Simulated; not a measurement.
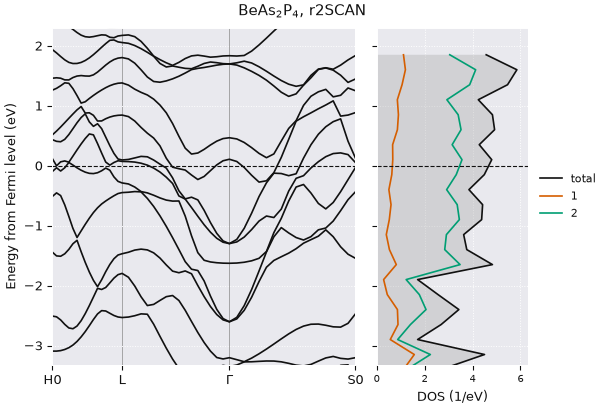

Band structure and density of states. Energies are counted from the Fermi level. The partial curves are projected on Löwdin-orthogonalised atomic shells.

System: BeAs₂P₄, space group R-3m (No. 166), 7 atoms in the cell.

DFT with r2SCAN, PAW plane waves, no spin polarisation, 8×8×5 k mesh, 500 eV cutoff.

Question: The numbered curves are projections. Which is which? The candidates: As 4p, P 3p.

Answer: 1 is As 4p; 2 is P 3p.

Question: Does this material conduct, going by its bands?

Answer: A metal: bands cross the Fermi level along this path.

The structure was built from a prototype or by substitution, so it need not be a known phase. The atoms aren't at rest in this cell (largest force 9.0 eV/Å), so the relaxed material can differ.

Run time: the run behind this (7 atoms in its input) took 94 s (wall time) on one thread (processor not recorded). The program was a development build.
